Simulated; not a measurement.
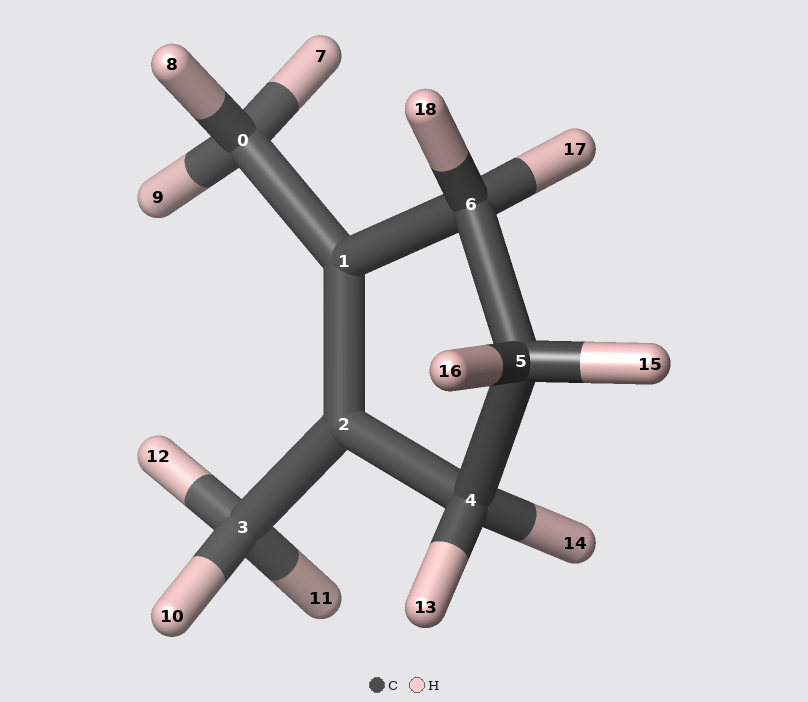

Starting geometry of the run. Atoms are numbered from 0, in the order of the input.

The calculation was set up as follows.

```yaml
crystal:
  periodic: [false, false, false]
  atoms:
    - {symbol: C, position_ang: [1.938112, 0.517255, 0.838311]}
    - {symbol: C, position_ang: [0.526439, 0.279872, 0.437011]}
    - {symbol: C, position_ang: [0.066254, -0.437640, -0.592037]}
    - {symbol: C, position_ang: [0.842431, -1.191711, -1.611432]}
    - {symbol: C, position_ang: [-1.438020, -0.477546, -0.601090]}
    - {symbol: C, position_ang: [-1.836976, 0.625525, 0.385270]}
    - {symbol: C, position_ang: [-0.601463, 0.827084, 1.269402]}
    - {symbol: H, position_ang: [2.123858, 0.135268, 1.848555]}
    - {symbol: H, position_ang: [2.161256, 1.589306, 0.866932]}
    - {symbol: H, position_ang: [2.652234, 0.042884, 0.164369]}
    - {symbol: H, position_ang: [0.601460, -0.844049, -2.621851]}
    - {symbol: H, position_ang: [0.589050, -2.257529, -1.582088]}
    - {symbol: H, position_ang: [1.920074, -1.099748, -1.472097]}
    - {symbol: H, position_ang: [-1.856150, -0.320865, -1.601075]}
    - {symbol: H, position_ang: [-1.789218, -1.466885, -0.275796]}
    - {symbol: H, position_ang: [-2.737513, 0.387283, 0.954181]}
    - {symbol: H, position_ang: [-2.037886, 1.546904, -0.167515]}
    - {symbol: H, position_ang: [-0.675914, 0.269400, 2.213544]}
    - {symbol: H, position_ang: [-0.448029, 1.875195, 1.547395]}
basis:
  gaussian: {orbitals: def2-SVP}
hamiltonian: {xc: {name: PBE}}
correlation: {method: rpa}
md: {timestep: 0.5 fs, n_steps: 30, ensemble: nvt_nose_hoover, temperature: 700, initial_velocities: maxwell_boltzmann, seed: 114}
```

Command:

```sh
dft run in.yaml --threads 2 --pin off --events-out ev --progress --plain --max-ram 32768MiB --backend cpu
```

Output:

```
Error: forces are implemented only for Hartree–Fock and Kohn–Sham states of molecules, for MP2, coupled cluster and FCI on these and for active spaces without a correction or with SC-NEVPT2: ask for no forces
```

The input was rejected before any iteration.

The run behind this (19 atoms in its input) lasted 0.05 s of wall time on 2 threads of AMD EPYC 7R13. The host was shared with other jobs. The program was a development build.
